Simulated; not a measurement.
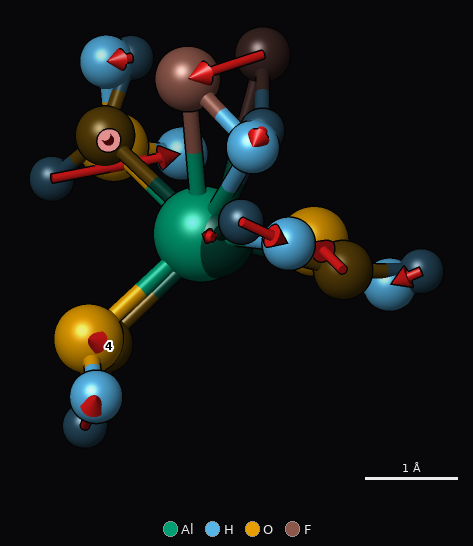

A constrained relaxation of AlH6O3F. The starting structure is drawn faded, the final one solid; red arrows show the displacements, at their true length. The two geometries are superimposed by the best rigid fit.

A ball-and-stick model, seen at a tilt.

The reaction that was planned forms Al1–O6, H5–F8, H2–H7 and breaks Al1–H2, H5–O6, H7–F8 (atoms numbered from 1 in input order).

Theory: RKS PBE0-D4/def2-SVP. Set-up: held fixed: the distance between atoms 1 (Al) and 6 (O), the distance between atoms 5 (H) and 8 (F), the distance between atoms 2 (H) and 7 (H), the distance between atoms 1 (Al) and 2 (H), the distance between atoms 5 (H) and 6 (O), the distance between atoms 7 (H) and 8 (F), counting from 1; force threshold 0.04 eV/Å; at most 150 steps.

Q: Which element moves most?

A: Hydrogen: up to 1.51 Å, against 0.99 Å for fluorine.

Q: Describe the change and its energy.

A: An H atom moves most after the best rigid fit: 1.51 Å. Largest moves by element: H 1.51 Å, F 0.99 Å, O 0.71 Å, Al 0.17 Å. Near-neighbour distances that change, for instance: Al–F 2.089 → 1.912 Å, Al–H 1.708 → 1.828 Å, Al–O 1.656 → 1.748 Å, Al–O 1.676 → 1.716 Å. Bond angles that change, for instance: Al–O–H 167.8° → 124.5°, O–Al–F 148.5° → 116.6°, O–Al–O 111.8° → 81.4°. After 20 accepted moves (23 points after the start) the energy has fallen by 61.6 kJ/mol. Largest force component left free by the constraints: 1.1 eV/Å at the start, 0.03 eV/Å at the end. The line search rejected the trial steps at points 4, 11, 21 of the run, counted from 0. Cost: 20 s on 8 threads of Arm Neoverse V2, with other jobs on the host.
